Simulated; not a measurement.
Geometry relaxation of Sb

System: Sb (Fd-3m, 2 atoms in the cell).
Method: DFT, PBEsol, plane waves, PAW.

The structure was built on a prototype by a generator; it need not be a known phase. The run did not end well. Figures and captions count atoms from 1; the log counts them from 0 in places.

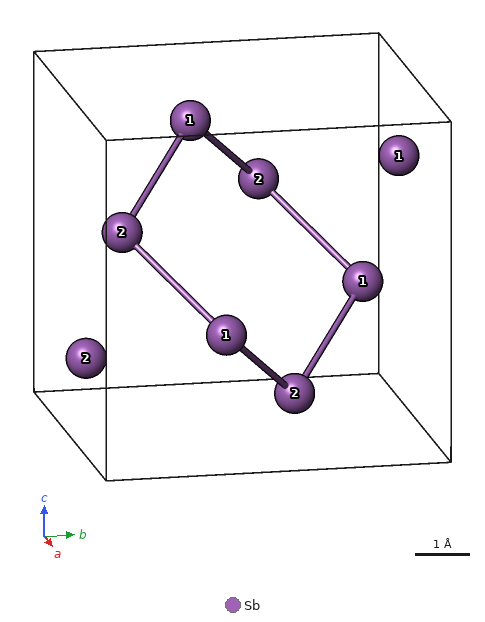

Figure 1. The starting structure (ball-and-stick view of the cell 4 times as large as that of the calculation, set on its symmetry axes, seen slightly off an axis; atoms are numbered from 1 in the order of the input). An atom can appear more than once, as a periodic image.

## Input file
```yaml
crystal:
  lattice:
    - [0.0, 3.2710663102, 3.2710663102]
    - [3.2710663102, 0.0, 3.2710663102]
    - [3.2710663102, 3.2710663102, 0.0]
  atoms:
    - { symbol: Sb, position: [-0.125, -0.125, -0.125] }
    - { symbol: Sb, position: [0.125, 0.125, 0.125] }
  symmetry: { detect: false }
kpoints:
  mp_grid: { grid: [10, 10, 10] }
scf:
  occupations: { method: fermi_dirac, width: 0.1 }
  algorithm: direct_min
hamiltonian:
  xc: pbesol
  pseudopotentials: { kind: paw }
output:
  forces: true
  stress: true
relax:
  f_tol: 0.005
  max_steps: 40
  cell: {}
```

Run on 1 thread of Intel Xeon (Sapphire Rapids), 64 GiB of memory available, shared host.

Command:
```bash
dft run input.yaml --threads 1 --pin off --max-ram 2048MiB --backend cpu --events-out ev --progress --plain --runs-dir out
```

## Log
```
the start keeps a symmetry that the run doesn't impose, so 2 atoms are moved at random by 1.00e-2 Å, to let the relaxation leave a saddle point. relax.escape_saddle: false keeps them in place
Engine: dft, x86_64-unknown-linux-gnu
Pseudopotentials: kind: paw
Pseudopotential: Sb, paw, valence charge 15, recommended cutoff 420 eV (normal), Sb.paw
Functional definition: PBEsol
  exchange = pbesol_x
  correlation = pbesol_c
Crystal: 2 atoms, lattice volume = 70.000 Å³
Basis set: ecut = 420 eV, 1363 PW (Γ), exchange–correlation on 64×64×64 points (8 copies of the dense FFT grid, shifted against one another)
Bands: 19, of which v1, the nominal top of the filled ones, is band 15 counted from 1 (14 counted from 0)
Symmetry: 1 space group operations
k-points: 504 of 1000 (time reversal used)
Non-local potential: Sb, projectors of the file, l = 0: 2, l = 1: 2, l = 2: 2, l = 3: 2
PAW form: soft (Blöchl's): semilocal exchange-correlation on the pseudo side does not see the compensation charge
PAW frozen core: Sb, regenerated for the run's functional, and the local potential with it (the file was generated under x = pbe(κ = 0.804, μ = 0.2195149727645171), c = pbe(β = 0.06672455060314922))
PAW one-centre angular grid: Sb, 590 points (default); XC on 64 Gauss nodes
Initial density: superposition of atomic densities (neutral atoms: chi_scale 0, normalization atom), corrected by the library's trained network
Initial wavefunctions: pseudopotential atomic-orbital guess
Functional: x = pbesol(κ = 0.804, μ = 0.12345679012345678), c = pbesol(β = 0.046)
SCF iter   1: F=—  HF=-12815.190738 eV  |F-HF|=—  |Δ(HF+E_count)|=         —  Δρ=2.86e-3  dr2=2.88e-3  ethr=1.77e-3  ⟨swp⟩=8.8  Hψ=39548  notcnv=1
preconditioner: auto → LDOS  [metal: Δε(μ)=0.006 eV  Ē_g=8.586 eV  σ=0.100 eV  W_gap=0.02  n_scr=14 (ndim 8)  ℏωp=14.0 eV  f_vac=0.058  D(μ)=1.48/eV (n_scr^D=14)  β→1.0]
SCF iter   2: F=—  HF=-12815.191153 eV  |F-HF|=—  |Δ(HF+E_count)|=   4.16e-4  Δρ=1.23e-3  dr2=8.37e-4  ethr=9.59e-6  ⟨swp⟩=4.1  Hψ=31391  notcnv=0  defer=30
iter 3 solved again at ethr=1.73e-7 eV; its pass at ethr=2.79e-6 eV (dr2=5.20e-5 eV) is discarded
SCF iter   3: F=—  HF=-12815.190596 eV  |F-HF|=—  |Δ(HF+E_count)|=   5.57e-4  Δρ=2.44e-4  dr2=5.41e-5  ethr=1.73e-7  ⟨swp⟩=3.1  Hψ=42246  notcnv=0  defer=1
SCF iter   4: F=—  HF=-12815.190566 eV  |F-HF|=—  |Δ(HF+E_count)|=   3.05e-5  Δρ=8.99e-6  dr2=4.86e-8  ethr=1.73e-7  ⟨swp⟩=2.0  Hψ=17437  notcnv=0  defer=1
SCF iter   5: F=-12815.190566 eV  HF=-12815.190566 eV  |F-HF|=1.43e-8  |Δ(HF+E_count)|=   3.54e-8  Δρ=3.93e-6  dr2=1.07e-8  ethr=1.62e-10  ⟨swp⟩=4.1  Hψ=33096  notcnv=0
SCF 1 converged in 5 iterations: F = -12815.190566 eV  dr2 = 1.07e-8
  Residual-converged pass: ⟨swp⟩=2.4  Hψ=17409  notcnv=0  max |occ|·‖R‖ = 6.7e-6 eV (tolerance 6.7e-6 eV)  dr2=1.06e-8  dr2_onsite=5.32e-9  max |Δocc| = 4.6e-9
  greatest PAW one-centre occupation: 0.997 electrons in one spin orbital (limit 2), on the Sb atom at site 0 (counted from 0), in its partial waves of l = 2
relax step   1: F+E_penalty+E_count = -12815.19056594 eV  Δ(F+E_penalty+E_count) = +0.000e0 eV  max|allowed force component| = 1.006e-1 eV/Å  Δτ_max = 0.0000 Å  P = +6.884 GPa  Ω = 70.000 Å³  (5 SCF iters, dr2 threshold 1.00e-7 eV, accepted)
Crystal: 2 atoms, lattice volume = 80.304 Å³
Basis set: ecut = 420 eV, 1529 PW (Γ), exchange–correlation on 64×64×64 points (8 copies of the dense FFT grid, shifted against one another)
Initial density: handed on by an earlier stage of this run
Initial wavefunctions: those handed on with the density
iter 1 solved again at ethr=9.61e-5 eV; its pass at ethr=1.00e-1 eV (dr2=2.88e-2 eV) is discarded
SCF iter   1: F=—  HF=-12815.399615 eV  |F-HF|=—  |Δ(HF+E_count)|=         —  Δρ=1.81e-3  dr2=3.10e-3  ethr=9.61e-5  ⟨swp⟩=6.8  Hψ=56088  notcnv=0
preconditioner: auto → LDOS  [metal: Δε(μ)=0.003 eV  Ē_g=8.027 eV  σ=0.100 eV  W_gap=0.01  n_scr=14 (ndim 8)  ℏωp=13.1 eV  f_vac=0.122  D(μ)=1.37/eV (n_scr^D=8)  β→1.0]
iter 2 solved again at ethr=2.24e-7 eV; its pass at ethr=1.03e-5 eV (dr2=6.72e-5 eV) is discarded
SCF iter   2: F=—  HF=-12815.399657 eV  |F-HF|=—  |Δ(HF+E_count)|=   4.20e-5  Δρ=2.64e-4  dr2=6.92e-5  ethr=2.24e-7  ⟨swp⟩=3.2  Hψ=41012  notcnv=0
SCF iter   3: F=—  HF=-12815.399631 eV  |F-HF|=—  |Δ(HF+E_count)|=   2.57e-5  Δρ=1.19e-5  dr2=1.06e-7  ethr=2.24e-7  ⟨swp⟩=2.6  Hψ=17782  notcnv=0
```

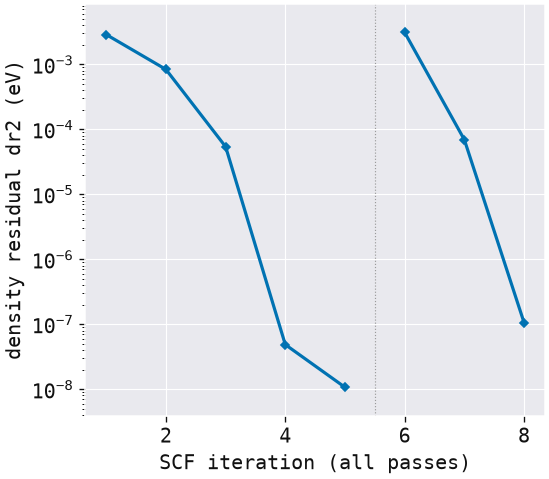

Figure 2. Convergence of the self-consistent field: density residual dr2 against the SCF iteration. Dotted lines part the SCF passes that the log prints in full.

```
Step cancelled. What follows is not a result of the run: it is the report of the last solve that finished, which converged after 5 SCF iterations.
Free energy (F): -12815.190566 eV
Harris-Foulkes:  -12815.190566 eV  (|F-HF|=1.43e-8)
Internal energy: -12815.142913 eV  (E = F + TS)
E sigma→0 (E₀):  -12815.166740 eV
Entropy (-TS):   -0.047653 eV (-23.826 meV/atom)
Fermi energy:    8.017093 eV
--- Per-component energies (eV) ---
  E_band       = -399.209427
  E_kinetic    = 417.386847
  E_local      = -3674.643150  (includes V_loc(G=0)·N_el)
  E_nonlocal   = 727.903817
  E_hartree    = 1655.220645
  E_xc         = -275.711102
  E_vxc        = -194.100533  (∫ρ·V_xc dr)
  E_paw        = -8998.247780  (= ΣΔE_a)
  E_vpaw       = -986.189573  (= ΣTr[D̂ρ^β])
  E_aug_tail   = -0.000004  (compensation charges beyond the density's cutoff)
  E_ewald      = -2667.715901
  E_core_change = 0.663714  (= ΣΔE_core)
  E_smearing   = -0.047653  (= −TS)
  E_closure    = 0.000000  (closes the sum)
  Σ components = -12815.190566   (vs F -12815.190566, Δ=0.00e0)
--- Forces (eV/Å), atoms counted from 1 ---
  atom   1  Sb     0.00345491     0.10063911     0.03415748
  atom   2  Sb    -0.00345487    -0.10063919    -0.03415741
  max |Σ_I F_I| component: 7.76e-8 eV/Å
--- Stress (GPa, compression-positive) ---
        6.880840      -0.169704      -0.498840
       -0.169704       6.888765      -0.021380
       -0.498840      -0.021380       6.881752
  P = ⅓ Tr σ = 6.8838 GPa (68.838 kbar)
--- Band table (eV; the first three rows and the last of 504) ---
  k-point 0: bands = ["-21.3275", "-21.3222", "-21.3165", "-21.2767", "-21.2766", "-21.1172", "-21.1170", "-21.1101", "-21.1088", "-21.1078", "-4.6555", "3.6168", "5.9110", "5.9794", "6.0530", "8.4008", "8.4600", "8.5161", "11.8614"]
  k-point 1: bands = ["-21.3296", "-21.3224", "-21.3197", "-21.2720", "-21.2717", "-21.1259", "-21.1254", "-21.1102", "-21.1022", "-21.1009", "-4.5690", "3.0353", "5.8002", "5.9021", "6.1394", "8.6046", "8.6779", "8.7468", "12.2892"]
  k-point 2: bands = ["-21.3358", "-21.3270", "-21.3181", "-21.2619", "-21.2616", "-21.1369", "-21.1362", "-21.1148", "-21.0938", "-21.0924", "-4.3166", "1.9157", "5.5051", "5.5980", "6.1525", "9.0250", "9.1194", "9.6026", "13.1103"]
  k-point 503: bands = ["-21.3459", "-21.3393", "-21.2941", "-21.2462", "-21.2461", "-21.1512", "-21.1501", "-21.1347", "-21.0844", "-21.0832", "-3.3127", "-0.4287", "4.9644", "5.0278", "5.6834", "9.5616", "9.6525", "12.6161", "14.1227"]
End of that report.
Error: SIGTERM received: cancelled by the caller after 3 completed SCF iterations
```

## What the run reported

```tsv
quantity	value
outcome	stopped at the time limit
space group (tolerance 0.01 Å)	Fd-3m (227)
wall time	2.1 min
peak memory	1.6 GiB
```

## Diagnosis

Settings chosen away from the usual ones: crystal.symmetry = {"detect": false}, scf.algorithm = "direct_min". The run was cut off by its time limit, so the output is incomplete. Notes on the run: cancelled by the caller after 3 completed SCF iterations.
